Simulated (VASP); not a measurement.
Single-point calculation, with input and output: C5H12S2 (part 1 of 2)

- system: C5H12S2 (disordered cell, 38 atoms in the cell)
- method: Kohn-Sham DFT of a periodic cell, PBE with D3(BJ), VASP PAW PBE potentials, recommended, no spin polarisation (VASP 6.6.1)

It belongs to a series of runs on one base structure; here: start relaxed.

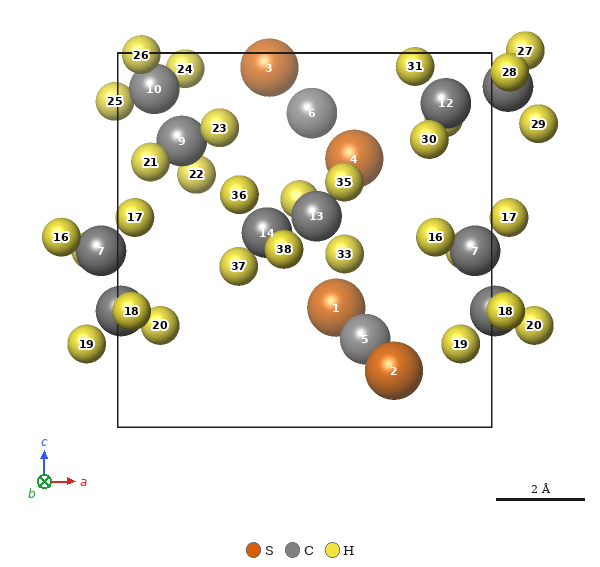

Fig. 1: The structure (spheres-only view of the cell of the calculation, along the b axis; atoms are numbered from 1 in the order of the input).

### INCAR
```
  PREC = Accurate
  ENCUT = 520
  EDIFF = 1E-6
  ISMEAR = -1
  SIGMA = 0.02
  LREAL = Auto
  LASPH = T
  NELM = 100
  ALGO = Normal
  ISIF = 2
  LWAVE = F
  LCHARG = F
  GGA = PE
  IVDW = 12
  NBANDS = 69
```

### KPOINTS
```
Automatic mesh
0
Gamma
  1 1 1
```

### POSCAR
```
H12C5S2
1.0
    8.5489680000      0.0000000000      0.0000000000
    0.0000000000      8.5489680000      0.0000000000
    0.0000000000      0.0000000000      8.5489680000
S C H
4 10 24
Direct
    0.5844751722      0.7661538055      0.3193303181
    0.7385009115      0.4801252258      0.1506940163
    0.4056582211      0.9838671656      0.9608739004
    0.6326126523      0.8307796001      0.7172843485
    0.6617753675      0.6230535678      0.2351916609
    0.5193377018      0.9074189755      0.8393829637
    0.9554768933      0.1504606747      0.4713301654
    1.0089449391      0.0966080217      0.3103987921
    0.1713142724      0.4808551344      0.7648203442
    0.0982135833      0.5644615467      0.9044822776
    1.0433658465      0.1298025948      0.9103765717
    0.8773683225      0.1775436773      0.8652882146
    0.5317343639      0.2567358371      0.5638687830
    0.3992148099      0.1457704741      0.5198691247
    0.9278723446      0.2760217957      0.4731024902
    0.8495829076      0.0879681197      0.5078548623
    1.0460739693      0.1299666660      0.5603519363
    1.0372779212     -0.0287737281      0.3101493027
    0.9170870525      0.1153956203      0.2222961487
    1.1137612275      0.1598961489      0.2717625138
    0.0878818807      0.4014816843      0.7086523129
    0.2108348071      0.5643111209      0.6757143927
    0.2727431513      0.4106139304      0.8003626683
    0.1802584116      0.6474802957      0.9580877724
   -0.0070067560      0.6301355354      0.8708524564
    0.0632047919      0.4811903952      0.9958269121
    1.0895920841      0.2025655687      1.0063713329
    1.0479138120      0.0074555587      0.9488338791
    1.1252250062      0.1422966168      0.8111415814
    0.8332166032      0.1046169962      0.7688972188
    0.7951373392      0.1637819835      0.9639648764
    0.8718236697      0.2995474536      0.8259391686
    0.6067208125      0.2825162360      0.4628454424
    0.4865607062      0.3682973995      0.6083703892
    0.6062550974      0.2059796003      0.6551519125
    0.3254949916      0.1181499005      0.6213558685
    0.3234679756      0.1961683080      0.4296056594
    0.4445573358      0.0343824926      0.4750650210
```

Hardware: 1 thread of Intel Xeon (Sapphire Rapids), 176 GiB of memory available, shared host.

Launch command:
```bash
cat potpaw_PBE.64/S/POTCAR potpaw_PBE.64/C/POTCAR potpaw_PBE.64/H/POTCAR > POTCAR
mpirun -np 1 vasp_gam > vasp.out
```

### OSZICAR
```
N       E                     dE             d eps       ncg     rms          rms(c)
DAV:   1     0.575713762690E+03    0.57571E+03   -0.39526E+04   138   0.109E+03
DAV:   2    -0.132046079636E+03   -0.70776E+03   -0.68433E+03   183   0.233E+02
DAV:   3    -0.214832218608E+03   -0.82786E+02   -0.82346E+02   180   0.826E+01
DAV:   4    -0.217209466344E+03   -0.23772E+01   -0.23717E+01   180   0.167E+01
DAV:   5    -0.217279839351E+03   -0.70373E-01   -0.70319E-01   188   0.270E+00    0.362E+01
DAV:   6    -0.198664354234E+03    0.18615E+02   -0.32599E+01   156   0.168E+01    0.178E+01
DAV:   7    -0.195798986288E+03    0.28654E+01   -0.88102E+00   172   0.943E+00    0.815E+00
DAV:   8    -0.195291178471E+03    0.50781E+00   -0.86224E-01   180   0.313E+00    0.361E+00
DAV:   9    -0.195193067838E+03    0.98111E-01   -0.25055E-01   180   0.179E+00    0.885E-01
DAV:  10    -0.195195531265E+03   -0.24634E-02   -0.31524E-02   172   0.613E-01    0.634E-01
DAV:  11    -0.195189577768E+03    0.59535E-02   -0.11035E-02   172   0.575E-01    0.202E-01
DAV:  12    -0.195189587721E+03   -0.99528E-05   -0.44671E-03   172   0.230E-01    0.189E-01
DAV:  13    -0.195189549118E+03    0.38603E-04   -0.37126E-04   164   0.824E-02    0.718E-02
DAV:  14    -0.195189243348E+03    0.30577E-03   -0.55246E-04   164   0.132E-01    0.338E-02
DAV:  15    -0.195189250304E+03   -0.69562E-05   -0.27327E-04   180   0.563E-02    0.260E-02
DAV:  16    -0.195189242908E+03    0.73955E-05   -0.39784E-05   156   0.227E-02    0.101E-02
DAV:  17    -0.195189241608E+03    0.13007E-05   -0.60500E-06   156   0.952E-03    0.846E-03
DAV:  18    -0.195189240793E+03    0.81490E-06   -0.12557E-06   124   0.556E-03
   1 F= -.19680614E+03 E0= -.19680614E+03  d E =-.349912E-10
```

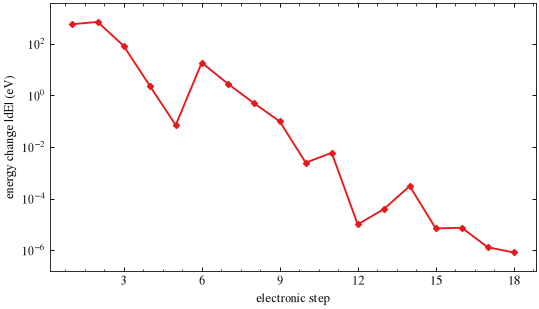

Fig. 2: Convergence of the self-consistent field: energy change |dE| against the electronic step. It takes 18 electronic steps. The density is held fixed in the first few steps, and dE rises again when its update begins.

### Parts of OUTCAR
```
PREC = Accurate
   ENCUT = 520
   EDIFF = 1E-6
   ISMEAR = -1
   LREAL = Auto
   LASPH = T
   NELM = 100
   ISIF = 2
   GGA = PE
   IVDW = 12
 IVDW          = 12
 VDW_S6        =  1.00000000  s6, scaling of the dipole-dipole dispersion
 VDW_S8        =  0.78750002  s8, scaling of the dipole-quadrupole dispersion
 VDW_A1        =  0.42890000  a1, scaling of the critical radii
 VDW_A2        =  4.44070005  a2, offset of the critical radii
 VDW_RADIUS    = 50.20216178  two-body interaction cutoff (in Angstroms)
 VDW_CNRADIUS  = 21.16708996  CN, coordination number cutoff (in Angstroms)

 ion  position               nearest neighbor table
   1  0.584  0.766  0.319-   5 1.57
   2  0.739  0.480  0.151-   5 1.56
   3  0.406  0.984  0.961-   6 1.57
   4  0.633  0.831  0.717-   6 1.57
   5  0.662  0.623  0.235-   2 1.56   1 1.57
   6  0.519  0.907  0.839-   3 1.57   4 1.57
   7  0.955  0.150  0.471-  16 1.10  15 1.10  17 1.10   8 1.52
   8  0.009  0.097  0.310-  20 1.10  18 1.10  19 1.10   7 1.52
   9  0.171  0.481  0.765-  21 1.10  22 1.10  23 1.10  10 1.53
  10  0.098  0.564  0.904-  24 1.10  26 1.10  25 1.10   9 1.53
  11  0.043  0.130  0.910-  28 1.10  27 1.10  29 1.10  12 1.53
  12  0.877  0.178  0.865-  32 1.10  30 1.10  31 1.10  11 1.53
  13  0.532  0.257  0.564-  35 1.10  34 1.10  33 1.10  14 1.52
  14  0.399  0.146  0.520-  37 1.10  38 1.10  36 1.10  13 1.52
  15  0.928  0.276  0.473-   7 1.10
  16  0.850  0.088  0.508-   7 1.10
  17  0.046  0.130  0.560-   7 1.10
  18  0.037  0.971  0.310-   8 1.10
  19  0.917  0.115  0.222-   8 1.10
  20  0.114  0.160  0.272-   8 1.10
  21  0.088  0.401  0.709-   9 1.10
  22  0.211  0.564  0.676-   9 1.10
  23  0.273  0.411  0.800-   9 1.10
  24  0.180  0.647  0.958-  10 1.10
  25  0.993  0.630  0.871-  10 1.10
  26  0.063  0.481  0.996-  10 1.10
  27  0.090  0.203  0.006-  11 1.10
  28  0.048  0.007  0.949-  11 1.10
  29  0.125  0.142  0.811-  11 1.10
  30  0.833  0.105  0.769-  12 1.10
  31  0.795  0.164  0.964-  12 1.10
  32  0.872  0.300  0.826-  12 1.10
  33  0.607  0.283  0.463-  13 1.10
  34  0.487  0.368  0.608-  13 1.10
  35  0.606  0.206  0.655-  13 1.10
  36  0.325  0.118  0.621-  14 1.10
  37  0.323  0.196  0.430-  14 1.10
  38  0.445  0.034  0.475-  14 1.10

  LATTYP: Found a simple cubic cell.
 ALAT       =     8.5489680000

  Lattice vectors:

 A1 = (   8.5489680000,   0.0000000000,   0.0000000000)
 A2 = (   0.0000000000,   8.5489680000,   0.0000000000)
 A3 = (   0.0000000000,   0.0000000000,   8.5489680000)

Analysis of symmetry for initial positions (statically):
=====================================================================
 Subroutine PRICEL returns:
 Original cell was already a primitive cell.

 Routine SETGRP: Setting up the symmetry group for a
 simple cubic supercell.

 Subroutine GETGRP returns: Found  1 space group operations
 (whereof  1 operations were pure point group operations)
 out of a pool of 48 trial point group operations.

The static configuration has the point symmetry C_1 .

Analysis of symmetry for dynamics (positions and initial velocities):
=====================================================================
 Subroutine PRICEL returns:
 Original cell was already a primitive cell.

 Routine SETGRP: Setting up the symmetry group for a
 simple cubic supercell.

 Subroutine GETGRP returns: Found  1 space group operations
 (whereof  1 operations were pure point group operations)
 out of a pool of 48 trial point group operations.

The dynamic configuration has the point symmetry C_1 .

 Subroutine INISYM returns: Found  1 space group operations
 (whereof  1 operations are pure point group operations),
 and found     1 'primitive' translations

----------------------------------------------------------------------------------------

                                     Primitive cell

  volume of cell :     624.8001

  direct lattice vectors                    reciprocal lattice vectors
     8.548968000  0.000000000  0.000000000     0.116973183  0.000000000  0.000000000
     0.000000000  8.548968000  0.000000000     0.000000000  0.116973183  0.000000000
     0.000000000  0.000000000  8.548968000     0.000000000  0.000000000  0.116973183

  length of vectors
     8.548968000  8.548968000  8.548968000     0.116973183  0.116973183  0.116973183

  position of ions in fractional coordinates (direct lattice)
     0.584475172  0.766153805  0.319330318
     0.738500911  0.480125226  0.150694016
     0.405658221  0.983867166  0.960873900
     0.632612652  0.830779600  0.717284349
     0.661775367  0.623053568  0.235191661
     0.519337702  0.907418976  0.839382964
     0.955476893  0.150460675  0.471330165
     0.008944939  0.096608022  0.310398792
     0.171314272  0.480855134  0.764820344
     0.098213583  0.564461547  0.904482278
     0.043365847  0.129802595  0.910376572
     0.877368322  0.177543677  0.865288215
     0.531734364  0.256735837  0.563868783
     0.399214810  0.145770474  0.519869125
     0.927872345  0.276021796  0.473102490
     0.849582908  0.087968120  0.507854862
     0.046073969  0.129966666  0.560351936
     0.037277921  0.971226272  0.310149303
     0.917087053  0.115395620  0.222296149
     0.113761227  0.159896149  0.271762514
     0.087881881  0.401481684  0.708652313
     0.210834807  0.564311121  0.675714393
     0.272743151  0.410613930  0.800362668
     0.180258412  0.647480296  0.958087772
     0.992993244  0.630135535  0.870852456
     0.063204792  0.481190395  0.995826912
     0.089592084  0.202565569  0.006371333
     0.047913812  0.007455559  0.948833879
     0.125225006  0.142296617  0.811141581
     0.833216603  0.104616996  0.768897219
     0.795137339  0.163781984  0.963964876
     0.871823670  0.299547454  0.825939169
     0.606720813  0.282516236  0.462845442
     0.486560706  0.368297400  0.608370389
     0.606255097  0.205979600  0.655151913
     0.325494992  0.118149901  0.621355868
     0.323467976  0.196168308  0.429605659
     0.444557336  0.034382493  0.475065021

  ion indices of the primitive-cell ions
   primitive index   ion index
                 1           1
                 2           2
                 3           3
                 4           4
                 5           5
                 6           6
                 7           7
                 8           8
                 9           9
                10          10
                11          11
                12          12
                13          13
                14          14
                15          15
                16          16
                17          17
                18          18
                19          19
                20          20
                21          21
                22          22
                23          23
                24          24
                25          25
                26          26
                27          27
                28          28
                29          29
                30          30
                31          31
                32          32
                33          33
                34          34
                35          35
                36          36
                37          37
                38          38

----------------------------------------------------------------------------------------

 KPOINTS: Automatic mesh

Automatic generation of k-mesh.
 Grid dimensions read from file:
 generate k-points for:    1    1    1

 Generating k-lattice:

  Cartesian coordinates                     Fractional coordinates (reciprocal lattice)
     0.116973183  0.000000000  0.000000000     1.000000000  0.000000000  0.000000000
     0.000000000  0.116973183  0.000000000     0.000000000  1.000000000  0.000000000
     0.000000000  0.000000000  0.116973183     0.000000000  0.000000000  1.000000000

  Length of vectors
     0.116973183  0.116973183  0.116973183

  Shift w.r.t. Gamma in fractional coordinates (k-lattice)
     0.000000000  0.000000000  0.000000000

 Subroutine IBZKPT returns following result:
 ===========================================

 Found      1 irreducible k-points:

 Following reciprocal coordinates:
            Coordinates               Weight
  0.000000  0.000000  0.000000      1.000000
```

The PBE+D3(BJ) single point behind this (38 atoms in its input) took 69 s of wall time on one MPI rank of Intel Xeon Platinum 8488C (Sapphire Rapids). The machine was shared, so the time is rough.
